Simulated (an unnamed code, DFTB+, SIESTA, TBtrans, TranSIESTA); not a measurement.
# ethenedithiolate between two Pt chains (relaxed at zero bias, lead layers held): electron transport, part 3 of 5

Which level of theory is enough for the transmission of ethenedithiolate between two Pt chains (relaxed at zero bias, lead layers held)? The current runs along the third cell vector; the first and last atoms are layers of the leads.

SIESTA 5.4.2, the unnamed code, TranSIESTA 5.4.2, TBtrans 5.4.2 and DFTB+ 25.1; PBE, numerical atomic orbitals (DZP), PseudoDojo norm-conserving files converted to PSML; other levels are named step by step (the session's first sound run).

So far. Step 3 (The same cell by plane waves): The transmission at the Fermi level comes to 0.183. Step 4 (The electrode): SIESTA lists orbital radii in bohr. The longest on the lead's atoms, 6.39 bohr, is 3.38 Å, so two such orbitals overlap up to 6.77 Å; the nearest atoms of layers two apart are 12.00 Å apart. The projectors of the pseudopotentials let the Hamiltonian reach a little farther than the overlap.

## 5. The junction at zero bias, case PBE, DZP

This step: PBE, numerical atomic orbitals (DZP), PseudoDojo norm-conserving files converted to PSML; open system by non-equilibrium Green functions (TranSIESTA 5.4.2).

System of this step: ethenedithiolate between two Pt chains as built, then relaxed. The cell holds 18 atoms: 12 Pt, 2 S, 2 H and 2 C. Its edges and angles: a = 9.389 Å, b = 9.000 Å, c = 34.225 Å, α = 90.0°, β = 90.0°, γ = 90.0°. Regions: left electrode layer, 4 atoms (4 Pt); scattering region, 10 atoms (4 Pt, 2 S, 2 H and 2 C); right electrode layer, 4 atoms (4 Pt). Vacuum lies along a and b. The structure's axis is c.

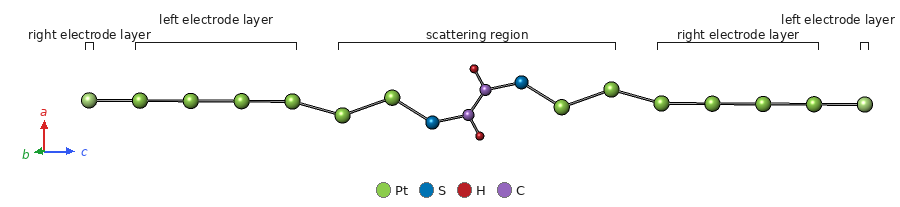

The cell of this step (platinum green, sulfur blue, hydrogen red, carbon purple). Some periodic images of atoms are drawn too.

The scattering region is made self-consistent with the leads attached; the density comes from a contour in the complex plane, and the charge is free to flow in or out.

DEV.fdf

```
SystemLabel DEV
NumberOfAtoms 18
NumberOfSpecies 4
%block ChemicalSpeciesLabel
  1 78 Pt
  2 16 S
  3 1 H
  4 6 C
%endblock ChemicalSpeciesLabel
LatticeConstant 1.0 Ang
%block LatticeVectors
  9.389356 0.000000 0.000000
  0.000000 9.000000 0.000000
  0.000000 0.000000 34.225454
%endblock LatticeVectors
AtomicCoordinatesFormat Ang
%block AtomicCoordinatesAndAtomicSpecies
  4.694678 4.500000 1.200000 1
  4.694678 4.500000 3.600000 1
  4.694678 4.500000 6.000000 1
  4.694678 4.500000 8.400000 1
  4.059457 4.500002 10.765636 1
  4.894693 4.500004 13.112132 1
  3.749260 4.500002 15.007769 2
  6.257718 4.500004 16.978495 3
  4.109301 4.500003 16.709068 4
  5.279982 4.500003 17.516411 4
  3.131585 4.500004 17.247026 3
  5.640001 4.500003 19.217723 2
  4.494582 4.500004 21.113382 1
  5.329945 4.500003 23.459835 1
  4.694678 4.500000 25.825454 1
  4.694678 4.500000 28.225454 1
  4.694678 4.500000 30.625454 1
  4.694678 4.500000 33.025454 1
%endblock AtomicCoordinatesAndAtomicSpecies
XC.Functional GGA
XC.Authors PBE
PAO.BasisSize DZP
PAO.EnergyShift 0.01 Ry
PAO.SplitNorm 0.15
Mesh.Cutoff 300 Ry
ElectronicTemperature 300 K
Spin non-polarized
MaxSCFIterations 200
SCF.MustConverge true
SCF.DM.Tolerance 0.002
SCF.H.Tolerance 0.03 eV
TS.SCF.DM.Tolerance 0.0001
TS.SCF.H.Tolerance 2.205e-04 Ry
SCF.Mixer.Method Pulay
SCF.Mixer.Weight 0.1
SCF.Mixer.History 10
WriteMullikenPop 1
%block kgrid.MonkhorstPack
  1 0 0 0.0
  0 1 0 0.0
  0 0 5 0.0
%endblock kgrid.MonkhorstPack
%block TS.Elecs
  Left
  Right
%endblock TS.Elecs
%block TS.Elec.Left
  HS ELEC.TSHS
  chemical-potential Left
  semi-inf-direction -A3
  electrode-position 1
  bulk true
  Eta 0.0001 eV
  Out-of-core true
  tbt.Out-of-core false
%endblock TS.Elec.Left
%block TS.Elec.Right
  HS ELEC.TSHS
  chemical-potential Right
  semi-inf-direction +A3
  electrode-position end -1
  bulk true
  Eta 0.0001 eV
  Out-of-core true
  tbt.Out-of-core false
%endblock TS.Elec.Right
%block TS.ChemPots
  Left
  Right
%endblock TS.ChemPots
%block TS.ChemPot.Left
  mu V/2
  contour.eq
    begin
      C-Left
      T-Left
    end
%endblock TS.ChemPot.Left
%block TS.Contour.C-Left
  part circle
  from -120.0 eV + V/2 to -10 kT + V/2
  points 40
  method g-legendre
%endblock TS.Contour.C-Left
%block TS.Contour.T-Left
  part tail
  from prev to inf
  points 10
  method g-fermi
%endblock TS.Contour.T-Left
%block TS.ChemPot.Right
  mu -V/2
  contour.eq
    begin
      C-Right
      T-Right
    end
%endblock TS.ChemPot.Right
%block TS.Contour.C-Right
  part circle
  from -120.0 eV - V/2 to -10 kT - V/2
  points 40
  method g-legendre
%endblock TS.Contour.C-Right
%block TS.Contour.T-Right
  part tail
  from prev to inf
  points 10
  method g-fermi
%endblock TS.Contour.T-Right
TS.Elecs.Neglect.Principal true
TS.Contours.Eq.Pole 2.5 eV
%block TS.Contours.nEq
  neq
%endblock TS.Contours.nEq
%block TS.Contour.nEq.neq
  part line
  from -|V|/2 - 5 kT to |V|/2 + 5 kT
  delta 0.02 eV
  method mid-rule
%endblock TS.Contour.nEq.neq
SaveElectrostaticPotential true
DM.UseSaveDM true
SolutionMethod transiesta
TS.Voltage 0 eV
TS.SCF.dQ.Converge false
TS.Contours.nEq.Eta 0.005 eV
```

Command:

```sh
> OMP_NUM_THREADS=1 mpirun -n 2 siesta DEV.fdf > dzp.scf0.out
```

The program printed:

```text
[set-up: chosen lines alone; mixer, timer, moment and ruler lines and repeats of a warning are left out throughout]
                           *  WELCOME TO SIESTA  *
reinit: Reading from file DEV.fdf
reinit: System Label: DEV
Semicore shell(s) with  8 electrons included in the valence for Pt
# WARNING: This information might be incomplete!
siesta: System type = chain
initatomlists: Number of atoms, orbitals, and projectors:     18   290   446
redata: Spin configuration                          = none
redata: Mesh Cutoff                                 =   300.0000 Ry
redata: Max. number of SCF Iter                     =      200
Total number of electrons:   238.000000
siesta: k-grid: Number of k-points = 3
ts: Voltage                                         =    0.0000 Volts
ts: Electronic temperature                          =  300.000000 K
ts: Solution method                                 =    BTD
ts:           >> Electrodes <<
ts: >> Left
ts:   Semi-infinite direction for electrode         = negative wrt. E3
ts:   Chemical shift                                =    0.000000 eV
ts:   Electronic temperature                        =  300.000000 K
ts:   Bulk H, S in electrode region                 =    T
ts: >> Right
ts:   Semi-infinite direction for electrode         = positive wrt. E3
ts:   Chemical shift                                =    0.000000 eV
ts:   Electronic temperature                        =  300.000000 K
ts:   Bulk H, S in electrode region                 =    T
ts:            >> Residual contour <<
ts:    Number of poles                              =   16
ts:          >> Equilibrium contour <<
 Left principal cell is perfect!
 Right principal cell is perfect!
Attempting to read DM, EDM from TSDE file... Failed...
Attempting to read DM from file... Failed...
transiesta: Initialization run using siesta
InitMesh: MESH = 100 x 96 x 360 = 3456000
InitMesh: Mesh cutoff (required, used) =   300.000   305.780 Ry
[...]
iscf     Eharris(eV)        E_KS(eV)     FreeEng(eV)     dDmax    Ef(eV) dHmax(eV)
   scf:    1   -43159.047881   -43420.525173   -43420.586775  1.756054 -1.664182 39.633595
   scf:    2   -43174.534109   -43405.023502   -43405.103513  0.948812 -2.100812 74.275660
   scf:    3   -43428.515736   -43508.686737   -43508.743321  0.774560 -2.892495 15.488084
   scf:    4   -43443.542334   -43510.872953   -43510.950040  0.515746 -3.233421 29.920170
   scf:    5   -43516.444890   -43517.264397   -43517.332267  0.236952 -3.601623 29.318749
   scf:    6   -43541.301792   -43535.051510   -43535.119005  0.454536 -4.383036 16.982592
   scf:    7   -43510.891042   -43531.239640   -43531.330899  0.337712 -4.982672 20.677672
   scf:    8   -43540.246264   -43541.191880   -43541.285557  0.153340 -5.159410 10.468394
   scf:    9   -43544.972927   -43543.626600   -43543.708344  0.085206 -5.180563  4.732656
   scf:   10   -43544.252997   -43543.993338   -43544.070405  0.030348 -5.191364  3.215614
   scf:   11   -43544.277538   -43544.241737   -43544.314870  0.024712 -5.237070  1.051539
   scf:   12   -43544.263471   -43544.263372   -43544.336637  0.011756 -5.230308  0.606746
[... 40 further cycles ...]
ts-scf:   36   -53400.930163   -53403.261301   -53403.261301  0.061151 -5.238722  1.425063
ts-q:         D        E1        C1        E2        C2         dQ
ts-q:    94.392    71.296     0.162    71.296     0.142  0.326E-01
ts-scf:   37   -53415.608789   -53409.613512   -53409.613512  0.083611 -5.238722  1.741562
ts-q:    94.322    71.296     0.118    71.296     0.117 -0.106E+00
ts-scf:   38   -53406.479808   -53408.080257   -53408.080257  0.023687 -5.238722  0.692729
ts-q:    94.295    71.296     0.086    71.296     0.084 -0.199E+00
ts-scf:   39   -53404.539042   -53406.334620   -53406.334620  0.012417 -5.238722  0.160161
ts-q:    94.277    71.296     0.074    71.296     0.077 -0.236E+00
ts-scf:   40   -53405.317981   -53405.835234   -53405.835234  0.004888 -5.238722  0.114556
ts-q:    94.294    71.296     0.075    71.296     0.074 -0.221E+00
ts-scf:   41   -53406.239148   -53406.034436   -53406.034436  0.005117 -5.238722  0.040922
ts-q:    94.288    71.296     0.076    71.296     0.076 -0.224E+00
ts-scf:   42   -53405.952152   -53405.993959   -53405.993959  0.001371 -5.238722  0.009913
ts-q:    94.290    71.296     0.074    71.296     0.074 -0.226E+00
ts-scf:   43   -53405.902802   -53405.948747   -53405.948747  0.001404 -5.238722  0.018564
ts-q:    94.294    71.296     0.073    71.296     0.073 -0.223E+00
ts-scf:   44   -53406.020547   -53405.984192   -53405.984192  0.002242 -5.238722  0.003041
ts-q:    94.295    71.296     0.072    71.296     0.073 -0.225E+00
ts-scf:   45   -53405.966827   -53405.975744   -53405.975744  0.000511 -5.238722  0.010163
ts-q:    94.295    71.296     0.072    71.296     0.073 -0.224E+00
ts-scf:   46   -53406.009751   -53405.992555   -53405.992555  0.000320 -5.238722  0.001941
ts-q:    94.295    71.296     0.073    71.296     0.073 -0.223E+00
ts-scf:   47   -53405.993539   -53405.993016   -53405.993016  0.000098 -5.238722  0.000947
SCF Convergence by DM+H criterion
max |DM_out - DM_in|         :     0.0000975220
max |H_out - H_in|      (eV) :     0.0009474489
     Q(TS) - Q(dev)          :    -0.2234251813
SCF cycle converged after 47 iterations
[...]
siesta: E_KS(eV) =           -43539.7823
[...]
Max   10.231788    constrained
[...]
Max   10.231788    constrained
[...]
transiesta: Charge distribution, target =    238.00000
Total charge                  [Q]  :    237.77657
Device                        [D]  :     94.29526
Left                          [E1] :    71.29590
Left                 / device [C1] :     0.07261
Right                         [E2] :    71.29590
Right                / device [C2] :     0.07275
Other                         [O]  :      0.74416
Excess charge                [dQ]  : -2.23425E-01
[...]
siesta: Final energy (eV):
siesta:  Band Struct. =   -7699.754840
siesta:       Kinetic =   12683.866959
siesta:       Hartree =   32835.205186
siesta:         Edftu =       0.000000
siesta:       Eso     =       0.000000
siesta:    Ext. field =       0.000000
siesta:         Exch. =   -7562.863762
siesta:         Corr. =    -479.505550
siesta:     Bulk bias =       0.000000
siesta:   Exch.-corr. =   -8042.369312
siesta:  Ion-electron =  -80211.856572
siesta:       Ion-ion =    -804.628609
siesta:       Ekinion =       0.000000
siesta: D3 dispersion =       0.000000
siesta:         Total =  -43539.782347
ts:         E-dN  =       0.000000
ts:     Band Stru =   -2734.633523
ts:       Kinetic =    4547.796250
ts:      Ion-elec =  -81941.996531
ts:         Total =  -53405.993016
siesta:         Fermi =      -5.238722
siesta: Atomic forces (eV/Ang):
siesta:      1   -0.008304   -0.000000    0.171862
siesta:      2   -0.089863    0.000000    0.193370
siesta:      3   -0.092871    0.000000   -1.228025
siesta:      4    7.238639   -0.000021   -8.646017
siesta:      5   -7.006455    0.000022   10.231788
siesta:      6   -0.157607   -0.000001    0.207549
siesta:      7    0.075235    0.000003   -0.049348
siesta:      8    0.008054   -0.000003   -0.016388
siesta:      9   -0.012292    0.000001   -0.049546
siesta:     10    0.012344    0.000004    0.049888
siesta:     11   -0.008081   -0.000003    0.016230
siesta:     12   -0.075397    0.000001    0.049357
siesta:     13    0.157915   -0.000000   -0.207731
siesta:     14    7.006092    0.000032  -10.230152
siesta:     15   -7.238426   -0.000032    8.644102
siesta:     16    0.092880    0.000000    1.226097
siesta:     17    0.089842    0.000000   -0.192164
siesta:     18    0.008296   -0.000000   -0.170969
siesta: ----------------------------------------
siesta:    Tot    0.000003    0.000005   -0.000097
[...]
WARNING: BASIS_ENTHALPY and BASIS_HARRIS_ENTHALPY files are deprecated. They will be removed in future releases.
[...]
Mulliken Atomic Populations:
Atom #   charge [q] valence [e]  Species
     1    -0.007341   18.007341  Pt
     2     0.004963   17.995037  Pt
     3    -0.009903   18.009903  Pt
     4     0.307996   17.692004  Pt
     5    -0.205466   18.205466  Pt
     6    -0.070692   18.070692  Pt
     7     0.061563    5.938437  S
     8    -0.190168    1.190168  H
     9     0.220821    3.779179  C
    10     0.220822    3.779178  C
    11    -0.190166    1.190166  H
    12     0.061571    5.938429  S
    13    -0.070694   18.070694  Pt
    14    -0.205532   18.205532  Pt
    15     0.308337   17.691663  Pt
    16    -0.010238   18.010238  Pt
    17     0.004847   17.995153  Pt
    18    -0.007293   18.007293  Pt
--------------------
 Total     0.223425
[...]
dhscf: Vacuum level (max, mean) =    0.159475   -0.198787 eV
[...]
Job completed
Job completed
```

This step gave:

| Quantity | Value |
| --- | --- |
| orbitals | 290 |
| excess charge of the open region | -0.223 e |

The open region is not held to a fixed charge; it ends 0.22 electron under neutrality, which is much: levels can be shifted.

## 6. T(E) at 0 V, case PBE, DZP

This step: PBE, numerical atomic orbitals (DZP), PseudoDojo norm-conserving files converted to PSML; open system by non-equilibrium Green functions (TBtrans 5.4.2).

T(E) comes from the Green function of the saved Hamiltonian with both leads attached, energy by energy.

TBT.fdf

```
TS.Voltage 0 eV
%block TBT.k
  1 0 0 0.0
  0 1 0 0.0
  0 0 1 0.0
%endblock TBT.k
%block TBT.Contour.line
  from -2.0125 eV to 2.0125 eV
  delta 0.025 eV
  method mid-rule
%endblock TBT.Contour.line
TBT.T.Bulk true
TBT.DOS.Gf true
TBT.T.Eig 3
TBT.Elecs.Eta 0.0001 eV
TBT.DOS.A true
TBT.Current.Orb true
%include DEV.fdf
```

Command:

```sh
> OMP_NUM_THREADS=1 mpirun -n 2 tbtrans TBT.fdf > dzp.tbt0.out
```

The program printed:

```text
[set-up: chosen lines alone; mixer, timer, moment and ruler lines and repeats of a warning are left out throughout]
                           *  WELCOME TO TBtrans  *
reinit: Reading from file TBT.fdf
reinit: System Label: DEV
tbt: Number of transport k-points = 1
tbt: Electronic temperature (reference)             =  300.0000 K
tbt: No applied bias
tbt:           >> Electrodes <<
tbt: >> Left
tbt:   Chemical shift                               =    0.000000 eV
tbt:   Electronic temperature                       =  300.000000 K
tbt:   Electrode self-energy imaginary Eta          =  0.1000E-03 eV
tbt: >> Right
tbt:   Chemical shift                               =    0.000000 eV
tbt:   Electronic temperature                       =  300.000000 K
tbt:   Electrode self-energy imaginary Eta          =  0.1000E-03 eV
ts:              >> TBtrans contour <<
 Left principal cell is perfect!
 Right principal cell is perfect!
Region (10): [A]-device
  [ 5 -- 14 ]
  [ 1 -- 4 ]
  [ 5 -- 6 ]
  [ 15 -- 18 ]
  [ 13 -- 14 ]
Region (3): [TRI] device region
tbt: Estimated file size of DEV.TBT.nc: 7.777 MB
[...]
Currents (ensure entire Fermi function window):
Left -> Right, V [V] / I [A]:  0.00000     V /  0.00000     A
Left -> Right, V [V] / P [W]:  0.00000     V /  0.00000     W
```

Numbers from this step:

| Item | Value |
| --- | --- |
| transmission at the Fermi level | 0.2011 |
| open channels of the lead | 3.998 |
| conductance | 0.2074 G₀ |
| thermopower | 18.11 μV/K |

One spin. The transmission by energy, zero at the Fermi level:

```csv
energy (eV),transmission
-2.000,1.04
-1.800,1.20
-1.725,1.46
-1.600,0.965
-1.425,1.04
-1.400,1.03
-1.200,0.693
-1.000,1.23
-0.800,1.21
-0.725,1.29
-0.600,0.406
-0.400,0.192
-0.200,0.446
0.000,0.201
0.200,0.190
0.400,0.504
0.475,0.971
0.600,0.164
0.800,2.8e-5
1.000,3.8e-7
1.200,3.0e-5
1.400,1.7e-4
1.600,4.4e-4
1.800,7.9e-4
2.000,0.00106
```

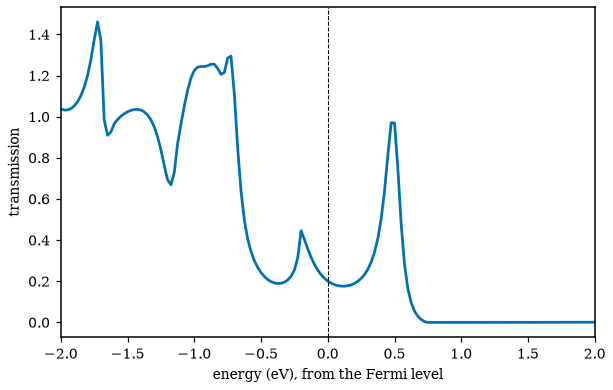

Transmission, plotted against energy.

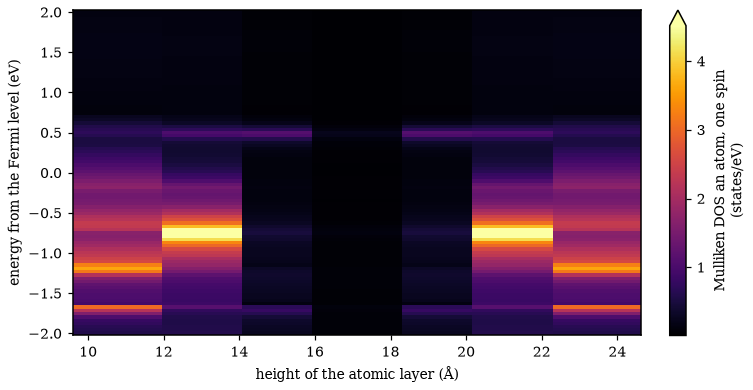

Mulliken DOS an atom, one spin over height of the atomic layer and energy from the Fermi level.

One spin. Open channels of the lead against energy, zero at the Fermi level:

```csv
energy (eV),open channels of the lead
-2.000,3.00
-1.500,4.00
-1.000,5.99
-0.500,5.99
0.000,4.00
0.500,3.00
1.000,1.000
1.500,1.000
2.000,1.000
```

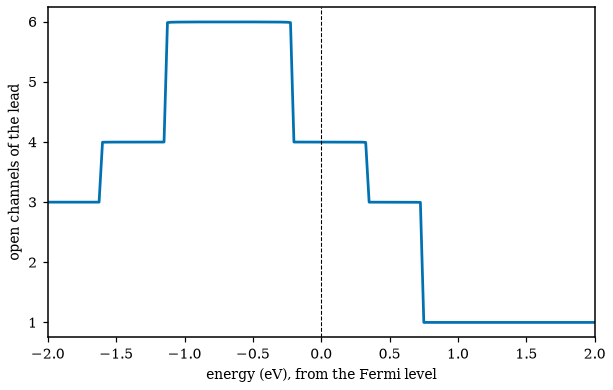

Open channels of the lead against energy.

The density of states, device has structure finer than the step of the table below, so its rows give means over 0.2 eV, whole bins alone (the curve runs from -2 to 2 eV). Peaks (eV: height): -1.70: 10.8, -1.18: 11.7, -0.72: 15.6, 0.50: 6.61.

One spin; device region. Density of states, device against energy, zero at the Fermi level; means over each step:

```csv
energy (eV),"density of states, device (states/eV)"
-1.8,5.20
-1.6,5.71
-1.4,5.39
-1.2,9.82
-1.0,10.0
-0.8,13.4
-0.6,11.2
-0.4,6.86
-0.2,6.16
0.0,4.31
0.2,2.86
0.4,3.87
0.6,3.21
0.8,0.647
1.0,0.637
1.2,0.715
1.4,0.780
1.6,0.806
1.8,0.774
```

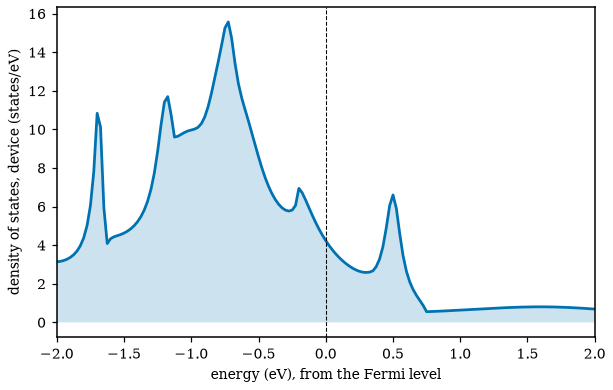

Density of states, device against energy.

Eigenchannel transmission against energy, zero at the Fermi level:

```csv
energy (eV),channel 1,channel 2,channel 3
-2.0000,0.884,0.154,7.0e-7
-1.7500,0.868,0.505,4.2e-6
-1.5000,0.926,0.0971,8.1e-4
-1.2500,0.658,0.179,7.5e-4
-1.0000,0.951,0.274,3.3e-4
-0.7500,0.877,0.407,0.00122
-0.5000,0.160,0.0803,0.00174
-0.2500,0.209,0.0442,8.0e-4
0.0000,0.193,0.00773,4.9e-4
0.2500,0.213,5.3e-4,3.7e-4
0.5000,0.969,2.0e-4,7.0e-5
0.7500,3.8e-5,2.9e-8,9.7e-11
1.0000,3.8e-7,2.7e-10,3.9e-11
1.2500,5.2e-5,4.6e-12,8.0e-13
1.5000,2.9e-4,1.4e-12,8.2e-14
1.7500,7.0e-4,6.9e-13,1.9e-14
2.0000,0.00106,5.3e-13,5.1e-15
```

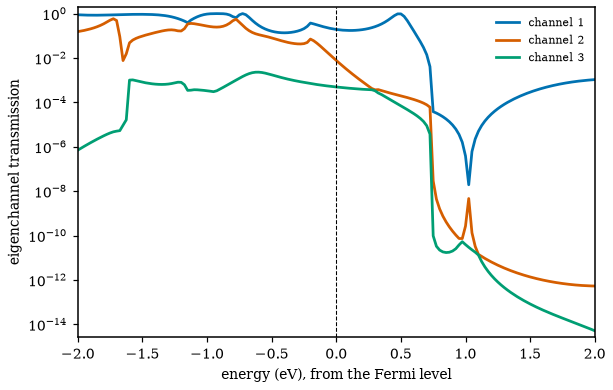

Eigenchannel transmission, plotted against energy.

The conductance is 0.207 G0. The largest eigenchannels at the Fermi level pass 0.19 and 0.0077. The thermopower is positive, since T(E) falls through the Fermi level. By hand: With G0 = 2e²/h = 77.48 µS, G = 0.207 × 77.48 µS = 16.1 µS, a resistance of 62.2 kΩ. Mott's formula S = −(π²k²T/3e) d ln T/dE has the factor 7.33 µV/K × eV at 300 K; T(−0.05 eV) = 0.2321 and T(+0.05 eV) = 0.1837 give a slope of -2.34 per eV and S ≈ 17.1 µV/K, against 18.1 from the full integral. The shot noise follows from the channels: F = ΣT(1 − T)/ΣT = 0.164 / 0.201 = 0.81.

## 7. The junction at zero bias, case basis SZ

This step: PBE, numerical atomic orbitals (SZ), PseudoDojo norm-conserving files converted to PSML; open system by non-equilibrium Green functions (TranSIESTA 5.4.2).

Changed here: basis SZ. A smaller basis is cheaper as a rule and a larger one more complete; the conductance shows what that is worth. The electrode was run again at this level first.

Changes to DEV.fdf since step 5:

```diff
@@ -38,3 +38,3 @@
 XC.Authors PBE
-PAO.BasisSize DZP
+PAO.BasisSize SZ
 PAO.EnergyShift 0.01 Ry
```

Command:

```sh
> OMP_NUM_THREADS=1 mpirun -n 2 siesta DEV.fdf > szp.scf0.out
```

The program printed:

```text
[...]
initatomlists: Number of atoms, orbitals, and projectors:     18   138   446
siesta: k-grid: Number of k-points = 3
ts: Voltage                                         =    0.0000 Volts
Attempting to read DM, EDM from TSDE file... Failed...
Attempting to read DM from file... Failed...
InitMesh: MESH = 100 x 96 x 360 = 3456000
[...]
iscf     Eharris(eV)        E_KS(eV)     FreeEng(eV)     dDmax    Ef(eV) dHmax(eV)
[...]
ts-scf:   11   -53612.854521   -53612.855466   -53612.855466  0.000908 -2.891837  0.006351
[...]
ts-q:    93.739    71.648     0.323    71.644     0.323 -0.142E-01
ts-scf:   14   -53612.853833   -53612.853895   -53612.853895  0.000007 -2.891837  0.000110
[...]
SCF Convergence by DM+H criterion
max |DM_out - DM_in|         :     0.0000074889
max |H_out - H_in|      (eV) :     0.0001096306
     Q(TS) - Q(dev)          :    -0.0141795067
SCF cycle converged after 14 iterations
Total charge                  [Q]  :    237.98582
Excess charge                [dQ]  : -1.41795E-02
siesta:         Total =  -43513.042368
siesta:         Fermi =      -2.891837
dhscf: Vacuum level (max, mean) =    1.474555    0.411316 eV
Job completed
```

Numbers from this step:

| Property | Result |
| --- | --- |
| orbitals | 138 |
| excess charge of the open region | -0.0142 e |

The open region is not held to a fixed charge; it ends 0.014 electron under neutrality, which is small. The largest force on an atom between the electrode layers and over 3 Å from them is 3.0 eV/Å.

(Part 3 of 5 ends here.)

[Logs are printed without paths, hosts, clocks, repeated set-up lines and the standing remarks that a program may print on its own settings, such as how far it seeks lower states.]

[Hosts, paths, dates, database ids (printed as entryN), source tags and the programs' standing remarks are cut or masked in the printed files.]

[The hand estimate by Mott's formula is printed only where it lies within 25 % of the full integral.]
